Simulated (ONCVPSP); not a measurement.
Pseudopotential generation, with input and output: V

Vanadium (V, Z = 23), core [Ne] 3s2, reference valence 3p6 3d3 4s2, valence charge 11. Computed at this level: ONCV potential, BLYP, scalar-relativistic, made with ONCVPSP 4.0.1.

The input:
```
# ATOM AND REFERENCE CONFIGURATION
# atsym  z   nc   nv     iexc    psfile
  V 23.00    4    3  -106131      upf
#
#   n    l    f
    1    0    2.00
    2    0    2.00
    2    1    6.00
    3    0    2.00
    3    1    6.00
    3    2    3.00
    4    0    2.00
#
# PSEUDOPOTENTIAL AND OPTIMIZATION
# lmax
    2
#
#   l,   rc,      ep,       ncon, nbas, qcut
    0    2.45    0.00    4    7    3.20
    1    1.20    0.00    4    8   13.70
    2    1.60    0.00    4    8   11.70
#
# LOCAL POTENTIAL
# lloc, lpopt,  rc(5),   dvloc0
    4    5    1.15    4.00
#
# VANDERBILT-KLEINMAN-BYLANDER PROJECTORs
# l, nproj, debl
    0    2    1.10
    1    2    3.30
    2    1    3.90
#
# MODEL CORE CHARGE
# icmod, fcfact, rcfact
    1    0.20    0.00
#
# LOG DERIVATIVE ANALYSIS
# epsh1, epsh2, depsh
   -3.00    5.00    0.02
#
# OUTPUT GRID
# rlmax, drl
    6.00    0.01
#
# TEST CONFIGURATIONS
# ncnf
    4
# nvcnf
#   n    l    f
    3
    3    1    6.00
    3    2    3.00
    4    0    1.00
#
    3
    3    1    6.00
    3    2    3.00
    4    0    0.00
#
    3
    3    1    6.00
    3    2    2.00
    4    0    0.00
#
    3
    3    1    6.00
    3    2    4.00
    4    0    1.00
#
```

Hardware: 1 CPU thread, shared host.

Command:
```bash
oncvpsp.x < V.dat > V.out
```

Log (extracts):
```
ONCVPSP  (Optimized Norm-Conservinng Vanderbilt PSeudopotential)
scalar-relativistic version 4.0.1

#   n    l    f        energy (Ha)
    1    0    2.00    -1.9722174E+02
    2    0    2.00    -2.2144958E+01
    2    1    6.00    -1.8496769E+01
    3    0    2.00    -2.5702084E+00
    3    1    6.00    -1.6103488E+00
    3    2    3.00    -1.8547959E-01
    4    0    2.00    -1.6856140E-01

Reference configufation results
  iterations    35
  all-electron total energy (Ha)   -9.49288032D+02

Begin loop to  construct optimized pseudo wave functions
and semi-local pseudopoentials for all angular momenta

   Wellstate for l =  0  n =  5
     eigenvalue =   0.9314
     asymptotic potential =   1.4314
     half-point radius =  4.0107

Calculating optimized projector #   1

 for l=   0

    Fraction of norm inside rc  0.255390
    Optimizing pswf for qcut=   3.21 a_B^-1,  ecut=   5.14 Ha
    Residual kinetic energy error=  1.51D-05 Ha

    Energy error per electron        Cutoff
         Ha          eV             Ha
         0.01000     0.27211        2.07
         0.00100     0.02721        3.32
         0.00010     0.00272        4.34
         0.00001     0.00027        6.01

Calculating optimized projector #   2

 for l=   0

    Fraction of norm inside rc  0.279658
    Optimizing pswf for qcut=   3.21 a_B^-1,  ecut=   5.14 Ha
    Residual kinetic energy error=  2.69D-03 Ha

    Energy error per electron        Cutoff
         Ha          eV             Ha
         0.01000     0.27211        3.70
         0.00100     0.02721       14.44
         0.00010     0.00272       27.66
         0.00001     0.00027       31.92

   Wellstate for l =  1  n =  5
     eigenvalue =   1.6897
     asymptotic potential =   2.1897
     half-point radius =  3.3901

Calculating optimized projector #   1

 for l=   1

    Fraction of norm inside rc  0.720187
    Optimizing pswf for qcut=  13.69 a_B^-1,  ecut=  93.72 Ha
    Residual kinetic energy error=  1.08D-08 Ha

    Energy error per electron        Cutoff
         Ha          eV             Ha
         0.01000     0.27211       17.19
         0.00100     0.02721       41.38
         0.00010     0.00272       55.80
         0.00001     0.00027       66.11

Calculating optimized projector #   2

 for l=   1

    Fraction of norm inside rc  0.052721
    Optimizing pswf for qcut=  13.69 a_B^-1,  ecut=  93.72 Ha
    Residual kinetic energy error=  2.53D-09 Ha

    Energy error per electron        Cutoff
         Ha          eV             Ha
         0.01000     0.27211       15.32
         0.00100     0.02721       24.10
         0.00010     0.00272       51.41
         0.00001     0.00027       64.35

Calculating optimized projector #   1

 for l=   2

    Fraction of norm inside rc  0.672852
    Optimizing pswf for qcut=  11.71 a_B^-1,  ecut=  68.54 Ha
    Residual kinetic energy error=  5.98D-08 Ha

    Energy error per electron        Cutoff
         Ha          eV             Ha
         0.01000     0.27211       34.59
         0.00100     0.02721       42.93
         0.00010     0.00272       49.96
         0.00001     0.00027       55.57

Construct Vanderbilt / Kleinmman-Bylander projectors

B matrix Hermiticity error, ll=   0
   1   2    4.3642E-05

  Orthonormal projector coefficients  4.4181E+00  6.1419E-01

B matrix Hermiticity error, ll=   1
   1   2   -3.1761E-04

  Orthonormal projector coefficients -2.7068E+02 -1.5694E+00

Model core correction analysis
  based on d2Exc/dn_idn_j

d2excae - all-electron derivatives

   -3.569331D-02   -2.494925D-02   -2.852193D-03
   -2.495700D-02   -2.144424D-02   -4.727158D-03
   -2.883099D-03   -4.823638D-03   -4.390271D-03

d2excps - pseudofunction derivatives with no core correction

   -4.386529D-02   -3.179728D-02   -2.498974D-03
   -3.180803D-02   -2.622509D-02   -4.971979D-03
   -2.540566D-03   -5.101902D-03   -4.748336D-03

rms 2nd derivative error    4.521277E-03

Polynomial model core charge

d2excps - pseudofunction derivatives with core correction

   -3.695868D-02   -2.725430D-02   -2.326456D-03
   -2.726207D-02   -2.295519D-02   -4.706684D-03
   -2.357353D-03   -4.803163D-03   -4.548775D-03

rms 2nd derivative error    1.294841E-03

Pseudoatom total energy  -47.966115

Diagnostic tests using Vanderbilt-Kleinman-Bylander pseudopotentials
  1 or more projectors used as specified by nproj input data

   l    rcore       rmatch      e in        delta e   norm test  slope test

   0   2.4564881   2.5310724  -0.1685614  -0.0000005   0.9999481   0.9999494
   0   2.4564881   2.5310724   0.9314386   0.0000007   1.0000821   1.0000821

   1   1.2054660   1.2420666  -1.6103488   0.0001518   0.9999555   1.0000999
   1   1.2054660   1.2420666   1.6896512   0.0003002   1.0006470   1.0006470

   2   1.6064161   1.6551903  -0.1854796  -0.0000005   1.0000002   1.0000047

 Testing for bound ghosts
   n   l    E NL Schr. Eq   E Basis Diag.   E Cutoff

   1   0       -0.168562       -0.162765     30.84

       1                     -231.146509    208.20  WARNING - GHOST(-)
   2   1       -1.610197       -1.609494    208.20

   3   2       -0.185480       -0.180280     99.96

 Testing for highly-localized positive-energy ghosts
       l    <radius>/rc     E Basis Diag.   E Cutoff

       0        0.224645       -0.110119     30.84  WARNING - GHOST(+)

Test configuration 0

   n   l     f        eae           eps        diff
   1   0  2.0000 -197.22174182
   2   0  2.0000  -22.14495795
   2   1  6.0000  -18.49676902
   3   0  2.0000   -2.57020841
   3   1  6.0000   -1.61034878   -1.61019696    1.52D-04
   3   2  3.0000   -0.18547959   -0.18548014   -5.49D-07
   4   0  2.0000   -0.16856140   -0.16856189   -4.91D-07

    Total energies and differences
      AE_ref= -9.49288032D+02  AE_tst= -9.49288032D+02  dif=  0.00D+00
      PS_ref= -4.79661155D+01  PS_tst= -4.79661155D+01  dif=  2.84D-14
      PSP excitation error= -2.84D-14

Test configuration 1

psatom: WARNING lschvkbb convergence error n,l,iter=   1   0  11
ea(ii),et,emin,emax -2.000694E-01 -2.050708E-01 -2.050708E-01 -2.050708E-01
run_config: WARNING for fully non-local PS atom, stg. 1
 WARNING no output for configuration 2

Test configuration 2

psatom: WARNING lschvkbb convergence error n,l,iter=   1   0   7
ea(ii),et,emin,emax -1.969093E-01 -2.067214E-01 -2.067214E-01 -2.067214E-01
run_config: WARNING for fully non-local PS atom, stg. 1
 WARNING no output for configuration 3

Test configuration 3

psatom: WARNING lschvkbb convergence error n,l,iter=   1   0   6
ea(ii),et,emin,emax -2.007613E-01 -2.143479E-01 -2.143479E-01 -2.143479E-01
run_config: WARNING for fully non-local PS atom, stg. 1
 WARNING no output for configuration 4

Test configuration 4

sratom: WARNING failed to converge
run_config: WARNING  for AE atom,
 WARNING no output for configuration 5
run_config: WARNING self-consistency failed to converge
```

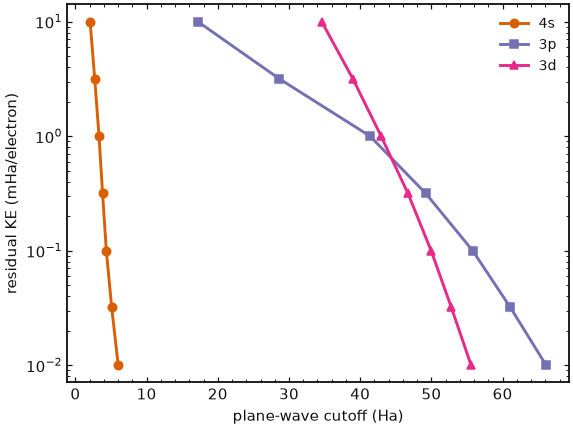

Figure 1. Residual kinetic energy of the pseudo-waves (the first of each channel, and further valence shells) beyond the plane-wave cutoff, as the generator prints it.

- Cutoffs for the occupied states: 43 Ha for 1 mHa and 56 Ha for 0.1 mHa per electron. The first is set by 3d.
- Cutoffs for 1 mHa per electron: 3d: 43 Ha; 3p: 41 Ha; 4s: 3.3 Ha. The potential isn't sound: its ghost test gives GHOST(-) flagged for p at -6289.8 eV; GHOST(+) flagged for s at -3.00 eV.

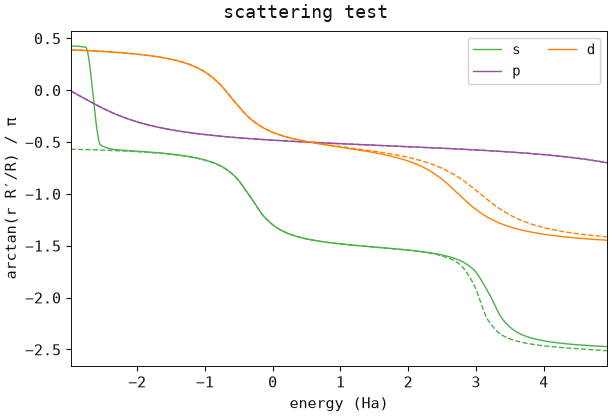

Figure 2. Unwrapped phase arctan(r R′/R) in units of π against energy, all-electron (solid) and pseudo (dashed); the pseudo phase is matched to the all-electron one at the reference energy. Here R(r) is the radial function. A near-vertical step is a level narrower than the spacing of the points behind the curves. Not drawn: f: not judged.

- Ghost states: Going away from the reference energies, the phases part by more than π/2 in: s at about -2.7 Ha (below its reference energy, pseudo phase lower, at the 3s core level, which only the all-electron atom has). Such a step is either a state that only one of the two atoms has or an ordinary level shifted in energy. The separate test gives: GHOST(-) flagged for p at -6289.8 eV; GHOST(+) flagged for s at -3.00 eV. The bound ghosts lie below the range of the plot.
- Range over which the phases agree within 0.05 rad: s: between about -2.4 and 2.6 Ha; p: over the whole range drawn; d: up to about 1.6 Ha.

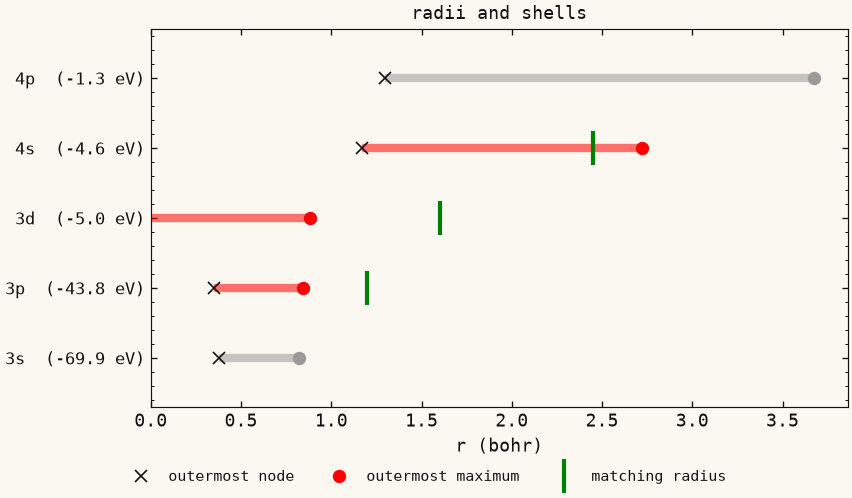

Figure 3. Outer shells of the all-electron reference atom: each bar runs from the outermost node (or the nucleus) to the outermost maximum of u(r); the tick is the radius chosen for the pseudo-wave. Shells without a tick have no pseudo-wave of their own. Levels, nodes and maxima are from ld1.x, scalar-relativistic.

- Radii against the shells: 3p: 1.20 bohr, outside the maximum; 3d: 1.60 bohr, outside the maximum; 4s: 2.45 bohr, between node and maximum.

Summary:

- outcome: generated, with a ghost state
- cutoffs needed: 43 Ha and 56 Ha (the cutoffs at which the residual kinetic energy of the hardest occupied pseudo-wave falls to 1 and 0.1 mHa per electron)
- ghost test: GHOST(-) flagged for p at -6289.8 eV; GHOST(+) flagged for s at -3.00 eV
- configuration tests: 4 of 4 tests not solved
- rms error of d²Exc/dni dnj: 4.52 mHa without and 1.29 mHa with the model core
- range over which the phases arctan(r R′/R) at the test radius agree within 0.05 rad (a looser test near the poles than one of phase shifts): s: between about -2.4 and 2.6 Ha; p: over the whole range computed; d: up to about 1.6 Ha; f: not judged, local potential alone
- wall time: 2.6 s

Notes:

The potential has a bound ghost state, so it can't be used as it stands. Warnings of the program, in the generation or the tests: psatom: WARNING lschvkbb convergence error n,l,iter= 1 0 11; psatom: WARNING lschvkbb convergence error n,l,iter= 1 0 6.
